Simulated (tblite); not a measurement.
**Geometry relaxation, with input and output: C3H12BNSi (part 1 of 4)**

- system: C3H12BNSi, SMILES B[Si](C)(C)NC
- method: GFN2-xTB geometry optimisation, gas phase (tblite 0.8.0)

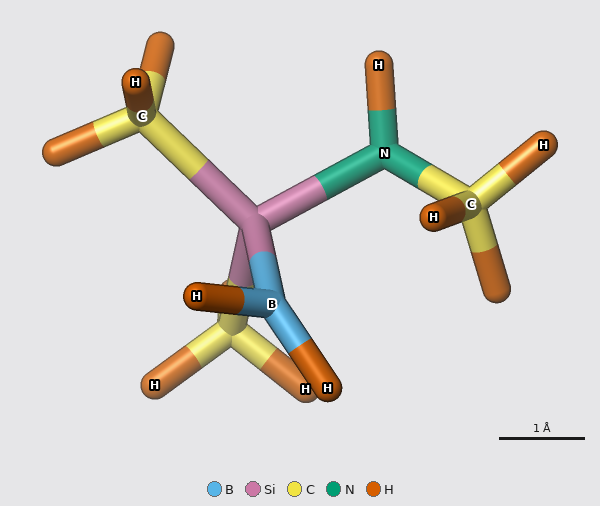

Figure 1. The starting structure (stick view, seen at a tilt).

The input
```
{"job": {"kind": "relax", "xc": "GFN2-xTB", "basis": "xTB"}, "charge": 0, "multiplicity": 1}
B      0.238400     0.047800     1.825200
Si    -0.408100     0.041600    -0.030500
C     -1.598200     1.414200    -0.299400
C     -1.086000    -1.639300    -0.401500
N      0.980200     0.282700    -1.130700
C      2.166000     0.008200    -0.368500
H     -0.377700     0.685000     2.630000
H      0.854500    -0.868200     2.250900
H     -1.369500     2.283100     0.365200
H     -1.576300     1.706300    -1.379000
H     -2.647300     1.112600    -0.028900
H     -0.250700    -2.366500    -0.195100
H     -1.920400    -1.952400     0.291700
H     -1.340300    -1.791700    -1.471800
H      0.976600     1.226700    -1.578100
H      3.012900     0.456400    -0.909800
H      2.316800    -1.088400    -0.217500
H      2.020300     0.448200     0.636100
```

The first line tells a small driver script what to run in tblite; the rest is the geometry in Å.

Run as:
```bash
OMP_NUM_THREADS=1 python <driver script> task.json out
```

Log
```
step      E/eV     max force
  0    -499.68124    2.383
  1    -499.94678    0.848
  2    -500.02842    0.714
  3    -500.09728    0.604
  4    -500.17247    0.517
  5    -500.21471    0.439
  6    -500.24498    0.418
  7    -500.27862    0.507
  8    -500.30382    0.379
  9    -500.32227    0.321
 10    -500.33829    0.288
 11    -500.35458    0.408
 12    -500.36985    0.343
 13    -500.37990    0.200
 14    -500.38630    0.208
 15    -500.39404    0.228
 16    -500.40381    0.287
 17    -500.41329    0.256
 18    -500.42060    0.199
 19    -500.42626    0.202
 20    -500.43195    0.267
 21    -500.43827    0.235
 22    -500.44348    0.172
 23    -500.44714    0.126
 24    -500.45088    0.182
 25    -500.45558    0.224
 26    -500.46069    0.262
 27    -500.46578    0.229
 28    -500.47052    0.157
 29    -500.47456    0.175
 30    -500.47765    0.167
 31    -500.47976    0.162
 32    -500.48131    0.136
 33    -500.48289    0.108
 34    -500.48450    0.119
 35    -500.48590    0.123
 36    -500.48713    0.111
 37    -500.48837    0.106
 38    -500.48989    0.098
 39    -500.49153    0.121
 40    -500.49351    0.112
 41    -500.49593    0.128
 42    -500.49898    0.160
 43    -500.50180    0.184
 44    -500.50464    0.144
 45    -500.50650    0.116
 46    -500.50841    0.110
 47    -500.51000    0.112
 48    -500.51187    0.108
 49    -500.51292    0.095
 50    -500.51358    0.063
 51    -500.51415    0.071
 52    -500.51514    0.098
 53    -500.51654    0.106
 54    -500.51772    0.090
 55    -500.51849    0.068
 56    -500.51905    0.053
 57    -500.51964    0.068
 58    -500.52056    0.092
 59    -500.52170    0.108
 60    -500.52304    0.129
 61    -500.52430    0.097
 62    -500.52540    0.079
 63    -500.52632    0.078
 64    -500.52729    0.081
 65    -500.52818    0.073
 66    -500.52910    0.069
 67    -500.52984    0.065
 68    -500.53031    0.042
 69    -500.53062    0.044
 70    -500.53098    0.048
 71    -500.53139    0.060
 72    -500.53172    0.039
 73    -500.53189    0.027
 74    -500.53199    0.025
 75    -500.53209    0.029
 76    -500.53219    0.025
 77    -500.53226    0.017
 78    -500.53230    0.017
 79    -500.53235    0.022
 80    -500.53244    0.033
 81    -500.53256    0.036
 82    -500.53271    0.028
 83    -500.53283    0.029
 84    -500.53292    0.027
 85    -500.53302    0.028
 86    -500.53317    0.032
 87    -500.53338    0.037
 88    -500.53368    0.051
 89    -500.53405    0.052
 90    -500.53447    0.050
 91    -500.53487    0.055
 92    -500.53526    0.043
 93    -500.53562    0.042
 94    -500.53590    0.036
 95    -500.53610    0.031
 96    -500.53624    0.024
 97    -500.53633    0.024
 98    -500.53644    0.023
 99    -500.53659    0.036
100    -500.53679    0.036
101    -500.53697    0.030
102    -500.53709    0.029
103    -500.53720    0.030
104    -500.53731    0.028
105    -500.53755    0.032
106    -500.53774    0.044
107    -500.53800    0.056
108    -500.53833    0.061
109    -500.53890    0.058
110    -500.53977    0.074
111    -500.54075    0.069
112    -500.54107    0.071
113    -500.53975    0.174
114    -500.54152    0.081
115    -500.54153    0.080
116    -500.54182    0.027
117    -500.54193    0.033
118    -500.54209    0.041
119    -500.54227    0.047
120    -500.54241    0.026
121    -500.54248    0.024
122    -500.54256    0.019
123    -500.54264    0.018
124    -500.54269    0.021
125    -500.54274    0.021
126    -500.54279    0.021
127    -500.54285    0.021
128    -500.54295    0.026
129    -500.54309    0.029
130    -500.54326    0.032
131    -500.54341    0.035
132    -500.54345    0.048
133    -500.54357    0.038
134    -500.54364    0.026
135    -500.54373    0.013
136    -500.54380    0.017
137    -500.54388    0.023
138    -500.54393    0.024
139    -500.54398    0.020
140    -500.54403    0.019
141    -500.54408    0.017
142    -500.54414    0.023
143    -500.54422    0.028
144    -500.54433    0.023
145    -500.54445    0.023
146    -500.54457    0.028
147    -500.54467    0.020
148    -500.54476    0.018
149    -500.54480    0.012
150    -500.54484    0.014
151    -500.54487    0.015
152    -500.54490    0.018
153    -500.54496    0.021
154    -500.54504    0.023
155    -500.54517    0.027
156    -500.54536    0.037
157    -500.54564    0.050
158    -500.54600    0.053
159    -500.54634    0.046
160    -500.54617    0.107
161    -500.54669    0.046
162    -500.54674    0.057
163    -500.54702    0.028
164    -500.54720    0.031
165    -500.54742    0.046
166    -500.54757    0.037
167    -500.54773    0.032
168    -500.54788    0.022
169    -500.54800    0.034
170    -500.54817    0.020
171    -500.54831    0.024
172    -500.54840    0.017
173    -500.54845    0.019
174    -500.54850    0.016
175    -500.54853    0.016
176    -500.54857    0.021
177    -500.54860    0.012
178    -500.54864    0.012
179    -500.54866    0.010
```

Trajectory as extended XYZ (Å, eV, eV/Å), 45 of the 180 frames kept, from step=0 to step=179
```
18
Properties=species:S:1:pos:R:3:forces:R:3 step=0 energy=-499.68124
B     0.2384    0.0478    1.8252   -0.7580  -0.4140   0.7490
Si   -0.4081    0.0416   -0.0305    1.4850   0.1000   0.1940
C    -1.5982    1.4142   -0.2994   -1.8420   1.4620  -0.3820
C    -1.0860   -1.6393   -0.4015   -0.1780  -2.3300  -0.0530
N     0.9802    0.2827   -1.1307   -1.3350   0.5620  -0.0570
C     2.1660    0.0082   -0.3685    0.6820   0.1700  -0.2460
H    -0.3777    0.6850    2.6300    0.6270  -0.1110  -0.2200
H     0.8545   -0.8682    2.2509    0.0010   0.3600  -0.0360
H    -1.3695    2.2831    0.3652   -0.1650  -0.5440  -0.8730
H    -1.5763    1.7063   -1.3790   -0.2940   0.1040   1.0630
H    -2.6473    1.1126   -0.0289    1.0030   0.3130  -0.4530
H    -0.2507   -2.3665   -0.1951   -0.8330   0.5140  -0.2270
H    -1.9204   -1.9524    0.2917    0.7470   0.4100  -1.0450
H    -1.3403   -1.7917   -1.4718   -0.1730   0.0830   0.8810
H     0.9766    1.2267   -1.5781    0.3080  -1.1500   0.5450
H     3.0129    0.4564   -0.9098    0.0550  -0.3650   0.4960
H     2.3168   -1.0884   -0.2175   -0.1500   0.8460  -0.3580
H     2.0203    0.4482    0.6361    0.8180  -0.0110   0.0190
18
Properties=species:S:1:pos:R:3:forces:R:3 step=4 energy=-500.17247
B     0.1616   -0.0081    1.8680   -0.1720  -0.1240  -0.0190
Si   -0.4017    0.0429   -0.0067   -0.2890  -0.1440   0.0720
C    -1.6415    1.4418   -0.3127    0.1910  -0.2320  -0.0220
C    -1.0676   -1.6980   -0.4056    0.0670   0.3760  -0.0220
N     0.9410    0.2815   -1.0948    0.2190   0.0900   0.1650
C     2.1750    0.0370   -0.3834    0.2700  -0.0280   0.1530
H    -0.3284    0.6971    2.6430    0.0200   0.2160   0.3610
H     0.8665   -0.8440    2.2606    0.1340  -0.0980   0.1420
H    -1.3858    2.2843    0.3041   -0.0190   0.3590   0.1310
H    -1.6200    1.7474   -1.3387   -0.1590   0.2110  -0.4440
H    -2.6338    1.1279   -0.0590   -0.4250  -0.0450   0.0420
H    -0.2745   -2.3942   -0.2056    0.1680  -0.4080  -0.0230
H    -1.9010   -1.9396    0.2264   -0.3180  -0.1500   0.2090
H    -1.3736   -1.7994   -1.4293   -0.0960  -0.0880  -0.3580
H     0.9996    1.1712   -1.5599   -0.1350   0.1350  -0.1790
H     3.0456    0.4351   -0.8854    0.1230   0.0980  -0.2580
H     2.3055   -1.0281   -0.2603    0.0650  -0.3620  -0.0770
H     2.1245    0.4515    0.6276    0.3540   0.1940   0.1280
18
Properties=species:S:1:pos:R:3:forces:R:3 step=8 energy=-500.30382
B     0.0934   -0.0526    1.9161    0.1740   0.2110   0.1060
Si   -0.4304    0.0308    0.0136    0.1430   0.1000  -0.0230
C    -1.6620    1.4506   -0.3343   -0.1900   0.1650  -0.0700
C    -1.0676   -1.7149   -0.4195   -0.1920  -0.2420  -0.0440
N     0.9601    0.3064   -1.0272   -0.0260   0.1870   0.2370
C     2.2283    0.0422   -0.3690    0.0580  -0.0050  -0.0850
H    -0.2879    0.7283    2.7052    0.0150  -0.1350   0.0210
H     0.8842   -0.8385    2.2881   -0.1820   0.0370   0.0180
H    -1.4085    2.3225    0.2767   -0.1320  -0.2090  -0.0910
H    -1.6744    1.7940   -1.3694   -0.0030  -0.1910   0.1130
H    -2.6757    1.1398   -0.0753    0.1840   0.1380  -0.0520
H    -0.2866   -2.4596   -0.2253   -0.2950   0.2000  -0.1300
H    -1.9240   -1.9559    0.2120    0.1120  -0.0700  -0.0550
H    -1.3985   -1.8174   -1.4500    0.1170  -0.0120   0.0340
H     0.9858    1.1568   -1.5755   -0.0220  -0.0920   0.1230
H     3.0804    0.4363   -0.9229   -0.1160  -0.0870  -0.1470
H     2.3179   -1.0440   -0.2939    0.1870   0.1440   0.1340
H     2.2566    0.4813    0.6390    0.1680  -0.1360  -0.0900
18
Properties=species:S:1:pos:R:3:forces:R:3 step=12 energy=-500.36985
B     0.0898   -0.0323    1.9496    0.0120   0.0390  -0.1350
Si   -0.4417    0.0349    0.0332   -0.1830  -0.0650   0.1730
C    -1.6863    1.4593   -0.3569    0.1640  -0.2600   0.0880
C    -1.1003   -1.7288   -0.4365    0.1030   0.3250   0.0400
N     0.9728    0.3566   -0.9326   -0.0290  -0.0720   0.0170
C     2.2729    0.0467   -0.3721   -0.0550   0.0650   0.0030
H    -0.2671    0.7272    2.7614   -0.0660   0.0350   0.0230
H     0.8588   -0.8353    2.3143   -0.0370  -0.0470   0.0120
H    -1.4467    2.3227    0.2526    0.0630   0.1120   0.0110
H    -1.7072    1.7838   -1.3896    0.0880  -0.0960  -0.0990
H    -2.6913    1.1678   -0.0907   -0.1790  -0.1160   0.0130
H    -0.3369   -2.4763   -0.2615    0.1730  -0.0330   0.0480
H    -1.9367   -1.9894    0.2020   -0.1640  -0.0140  -0.0740
H    -1.3968   -1.8310   -1.4733   -0.1330   0.1010  -0.0370
H     0.9732    1.1404   -1.5645    0.0880   0.0160   0.0580
H     3.0813    0.4223   -0.9933   -0.0180  -0.0110  -0.1180
H     2.3710   -1.0359   -0.2849    0.0360   0.0140  -0.0130
H     2.3825    0.4738    0.6313    0.1390   0.0070  -0.0100
18
Properties=species:S:1:pos:R:3:forces:R:3 step=16 energy=-500.40381
B     0.0912   -0.0136    1.9592   -0.0820  -0.0990   0.2270
Si   -0.4616    0.0313    0.0711    0.1960   0.0690  -0.0980
C    -1.6938    1.4357   -0.3542   -0.1770   0.1630  -0.0370
C    -1.1090   -1.7083   -0.4397   -0.1160  -0.2620  -0.0220
N     0.9693    0.3714   -0.8743    0.0620   0.0090   0.0050
C     2.2921    0.0557   -0.3757    0.0840  -0.0870  -0.0090
H    -0.2695    0.7307    2.7868   -0.0110   0.0520  -0.0530
H     0.8327   -0.8411    2.3271    0.0230  -0.0070  -0.0070
H    -1.4559    2.3271    0.2302   -0.0290  -0.1280  -0.0860
H    -1.6981    1.7401   -1.4015    0.0750  -0.1780   0.1170
H    -2.7167    1.1593   -0.1007    0.1330  -0.0250  -0.0240
H    -0.3405   -2.4675   -0.2734   -0.0710   0.1800  -0.0170
H    -1.9656   -2.0020    0.1692    0.0620   0.0770  -0.0370
H    -1.4188   -1.8038   -1.4794    0.0630   0.1760   0.0590
H     0.9825    1.1297   -1.5376   -0.0780  -0.0140   0.0860
H     3.0672    0.4117   -1.0550   -0.0940   0.0180   0.0020
H     2.4051   -1.0254   -0.2836   -0.0560  -0.0570  -0.0390
H     2.4807    0.4753    0.6199    0.0160   0.1140  -0.0680
18
Properties=species:S:1:pos:R:3:forces:R:3 step=20 energy=-500.43195
B     0.0721   -0.0184    1.9992   -0.0690  -0.0680  -0.0450
Si   -0.4583    0.0326    0.1000   -0.0570  -0.0650   0.1190
C    -1.7096    1.4179   -0.3536    0.2000  -0.1690   0.0060
C    -1.1300   -1.6997   -0.4440    0.0500   0.2620   0.0170
N     0.9821    0.3823   -0.8183   -0.0170  -0.0090   0.0000
C     2.3225    0.0515   -0.3801   -0.0540   0.0380  -0.0490
H    -0.2781    0.7496    2.8064    0.0060   0.0070   0.0230
H     0.8156   -0.8519    2.3439    0.0210   0.0070   0.1010
H    -1.4701    2.3199    0.1987   -0.0510   0.0660   0.0150
H    -1.6748    1.6639   -1.4069   -0.0380  -0.0050  -0.1170
H    -2.7285    1.1398   -0.1114    0.0040  -0.0310   0.0170
H    -0.3482   -2.4360   -0.2872   -0.0400  -0.0910  -0.0480
H    -1.9932   -2.0024    0.1399   -0.0010   0.0100   0.0900
H    -1.4289   -1.7404   -1.4856    0.0720   0.0440  -0.0740
H     0.9753    1.1243   -1.4967   -0.0500   0.0510   0.0150
H     3.0397    0.4046   -1.1175    0.0850  -0.0480  -0.0010
H     2.4266   -1.0310   -0.2891   -0.0190   0.0200   0.0280
H     2.5770    0.4996    0.5906   -0.0400  -0.0180  -0.0970
18
Properties=species:S:1:pos:R:3:forces:R:3 step=24 energy=-500.45088
B     0.0442   -0.0378    2.0366    0.1040   0.0480   0.0750
Si   -0.4538    0.0261    0.1438    0.0440   0.0530  -0.0260
C    -1.6967    1.3870   -0.3582   -0.1080   0.1120  -0.0410
C    -1.1413   -1.6644   -0.4468    0.0260  -0.1780  -0.0290
N     0.9845    0.3921   -0.7736   -0.0560   0.0120  -0.0650
C     2.3382    0.0530   -0.3986    0.0030  -0.0180  -0.0160
H    -0.2823    0.7620    2.8242   -0.0160  -0.0540   0.0430
H     0.8039   -0.8565    2.3838   -0.0280  -0.0030   0.1170
H    -1.4941    2.3172    0.1672    0.0410  -0.0120  -0.0630
H    -1.6631    1.5947   -1.4242    0.0050  -0.0010   0.0270
H    -2.7212    1.1155   -0.1188    0.0640  -0.0880   0.0000
H    -0.3735   -2.4223   -0.3130   -0.0070  -0.0580  -0.0340
H    -2.0055   -1.9918    0.1295    0.0270   0.0990  -0.0590
H    -1.4175   -1.6726   -1.4979   -0.0240   0.0500   0.0420
H     0.9540    1.1302   -1.4555   -0.0440   0.0700   0.0130
H     3.0333    0.3842   -1.1674    0.0170  -0.0610  -0.0610
H     2.4373   -1.0277   -0.2871   -0.0260   0.0010   0.0140
H     2.6447    0.5174    0.5444   -0.0210   0.0280   0.0630
18
Properties=species:S:1:pos:R:3:forces:R:3 step=28 energy=-500.47052
B     0.0566   -0.0442    2.0696    0.0130   0.0460  -0.0110
Si   -0.4351    0.0277    0.1709    0.1020  -0.0210  -0.0810
C    -1.6855    1.3733   -0.3657    0.0660  -0.1020   0.0340
C    -1.1274   -1.6525   -0.4499    0.0210   0.0860   0.0160
N     0.9724    0.3880   -0.7931    0.1390  -0.0220  -0.0690
C     2.3310    0.0522   -0.4207   -0.0010   0.0310   0.0280
H    -0.3000    0.7541    2.8407   -0.0230   0.0210   0.1170
H     0.7948   -0.8634    2.4565   -0.0010  -0.0190   0.0430
H    -1.4949    2.3180    0.1349   -0.0370   0.0010  -0.0440
H    -1.6467    1.5431   -1.4376   -0.0400   0.0250   0.0300
H    -2.6923    1.0598   -0.1161   -0.0650   0.0660  -0.0090
H    -0.3851   -2.4364   -0.3392   -0.0180  -0.0510  -0.0280
H    -2.0039   -1.9446    0.1201   -0.0400  -0.0560  -0.0380
H    -1.4057   -1.5993   -1.4980   -0.0220  -0.0590   0.0130
H     0.9217    1.1726   -1.4219    0.0730   0.0470   0.0440
H     3.0353    0.3471   -1.2023   -0.1250  -0.0350   0.0400
H     2.4180   -1.0265   -0.2768   -0.0590   0.0420  -0.0030
H     2.6381    0.5371    0.5168    0.0170  -0.0020  -0.0820
18
Properties=species:S:1:pos:R:3:forces:R:3 step=33 energy=-500.48289
B     0.0602   -0.0346    2.1056   -0.0340  -0.0110   0.0290
Si   -0.4103    0.0236    0.1934   -0.0200   0.0530  -0.0270
C    -1.6786    1.3441   -0.3681   -0.0820   0.0620  -0.0240
C    -1.1263   -1.6354   -0.4541   -0.0320  -0.1000  -0.0250
N     0.9847    0.3953   -0.7866   -0.0690   0.0310  -0.0150
C     2.3418    0.0547   -0.4348   -0.0130  -0.0460  -0.0360
H    -0.3115    0.7529    2.8873   -0.0020  -0.0040  -0.0150
H     0.7738   -0.8676    2.5165   -0.0030   0.0200  -0.0180
H    -1.5119    2.3136    0.0936    0.0300  -0.0400   0.0290
H    -1.6460    1.4932   -1.4443    0.0040  -0.0350   0.0180
H    -2.6918    1.0401   -0.1208    0.0390   0.0020   0.0230
H    -0.4098   -2.4482   -0.3715    0.0010   0.0120   0.0120
H    -2.0173   -1.9321    0.0940    0.0230   0.0100   0.0240
H    -1.4068   -1.5552   -1.5003    0.0160  -0.0080  -0.0160
H     0.9268    1.2090   -1.3779    0.0800   0.0410   0.0550
H     3.0126    0.3140   -1.2505    0.0680  -0.0120  -0.0490
H     2.4090   -1.0194   -0.2669   -0.0140  -0.0270   0.0320
H     2.6926    0.5583    0.4738    0.0080   0.0520   0.0030
```

The GFN2-xTB geometry optimisation behind this (18 atoms in its input) needed 1.9 s of wall time on one thread of Arm Neoverse N1, with a peak memory of 0.18 GiB. The host was shared with other jobs.
